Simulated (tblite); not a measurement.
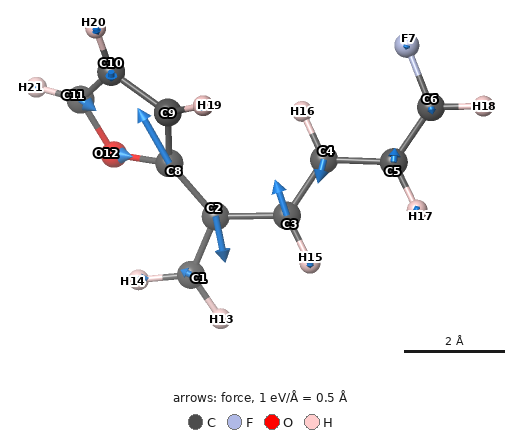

Starting geometry of C$_{10}$H$_{9}$FO with the computed forces as blue arrows. A ball-and-stick model, seen at a tilt.

Computed with GFN2-xTB geometry optimisation, gas phase (tblite 0.8.0). 

### What follows when this structure is relaxed?

It isn't relaxed: the largest force vector, on C8, is 2.57 eV/Å. The final displacements have little in common with the starting forces (cosine between the two patterns 0.22). H19 moves most after the best rigid fit: 0.14 Å. Largest moves by element: H 0.14 Å, C 0.11 Å, F 0.10 Å, O 0.09 Å. Some distances before and after: C8–O12 1.396 → 1.354 Å, C2–C8 1.429 → 1.459 Å, C2–C3 1.473 → 1.453 Å, C1–H14 1.090 → 1.075 Å. Among the angles between lasting bonds that change: C3–C2–C8 126.5° → 119.7°, C2–C8–O12 122.9° → 118.5°, C1–C2–C3 116.6° → 120.4°. The energy falls by 18.3 kJ/mol in 64 geometry steps.

Cost: the GFN2-xTB geometry optimisation behind this (21 atoms in its input) took 0.46 s of wall time on one thread of Arm Neoverse V2, with a peak memory of 0.18 GiB. The host was shared with other jobs.
